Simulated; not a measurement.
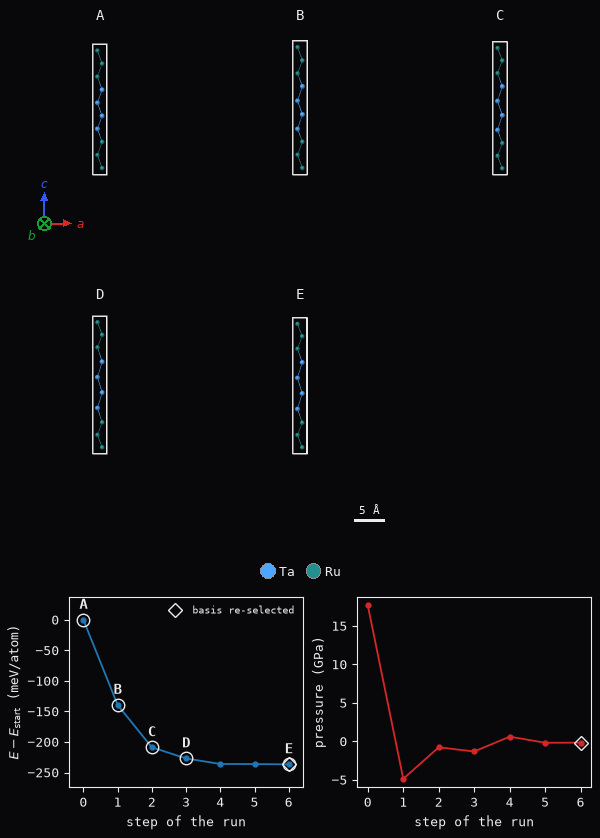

Frames of a relaxation of solid Ta$_{2}$Ru$_{3}$ (a generated structure, set up in P-3m1) (coarse preliminary run), marked on the history of the run. Style: ball-and-stick. Shown: the cell of the calculation, along the b axis.

Level of theory: DFT PBE, scalar-relativistic, plane waves, PAW.

Input
```yaml
crystal:
  lattice:
    - [2.76493058, 0.0, 0.0]
    - [-1.38246529, 2.39450012, 0.0]
    - [0.0, 0.0, 22.24236327]
  atoms:
    - { symbol: Ta, position: [0.33333333, 0.66666667, 0.35] }
    - { symbol: Ta, position: [0.33333333, 0.66666667, 0.55] }
    - { symbol: Ta, position: [0.66666667, 0.33333333, 0.45] }
    - { symbol: Ta, position: [0.66666667, 0.33333333, 0.65] }
    - { symbol: Ru, position: [0.33333333, 0.66666667, 0.95] }
    - { symbol: Ru, position: [0.33333333, 0.66666667, 0.15] }
    - { symbol: Ru, position: [0.33333333, 0.66666667, 0.75] }
    - { symbol: Ru, position: [0.66666667, 0.33333333, 0.05] }
    - { symbol: Ru, position: [0.66666667, 0.33333333, 0.25] }
    - { symbol: Ru, position: [0.66666667, 0.33333333, 0.85] }
basis:
  ecutwfc: 420
kpoints:
  mp_grid: { grid: [6, 6, 1] }
hamiltonian:
  xc: pbe
scf:
  occupations: { method: gaussian, width: 0.1 }
  lower_state_search: "off"
output:
  forces: true
  stress: true
  eigenvalues: true
relax:
  adjacent_minimum: "off"
  f_tol: 0.04
  max_steps: 70
  cell: { stress_tol: 0.4 }
```

Launched with:
```bash
dft run input.yaml --threads 4 --pin off --max-ram 8192MiB --backend cpu --events-out ev --progress --plain --runs-dir out
```

### Describe the path.

Over 5 accepted moves (6 points after the start) the energy falls by 237 meV per atom. Largest force component: 3 eV/Å at the start, 0.013 eV/Å at the end. Pressure: 17.67 GPa at the start and −0.16 GPa at the end. The SCF was repeated once at an unchanged geometry on a basis and grid sized afresh for the cell, which shifted the energy by 0.4 meV per atom at most. The largest moves relative to the cell, 0.51 Å, are those of Ru7 and Ru9. Ru9 goes along −c. Largest moves by element: Ru 0.51 Å, Ta 0.50 Å. Cell: a = b 2.765 → 2.797 Å (+1.2 %), c 22.242 → 23.145 Å (+4.1 %). Volume +6.5 %. Some distances before and after: Ta1–Ta3 2.738 → 3.101 Å, Ta2–Ta3 2.738 → 3.095 Å, Ta1–Ru9 2.738 → 2.833 Å, Ru5–Ru8 2.738 → 2.652 Å. The space group stays P-3m1 (No. 164). Energy changes below include the shifts from bases selected anew. From step 0 to 1: Ta atoms move most (0.20 Å), volume +8.7 %, energy −139 meV per atom. From step 1 to 2: Ru atoms move most (0.20 Å), volume −2.0 %, energy −69.5 meV per atom. From step 2 to 3: Ru atoms move most (0.21 Å), volume +0.4 %, energy −18.2 meV per atom. From step 3 to 6: Ta atoms move most (0.07 Å), volume −0.4 %, energy −9.7 meV per atom.

Limits of the set-up: the k-point mesh may be coarse for a cell with partly filled bands.

Run time: the PBE cell relaxation behind this (10 atoms in its input) took 24 s on 4 threads of Arm Neoverse N1, with a peak memory of 0.63 GiB. The host was shared with other jobs. The program was a development build.
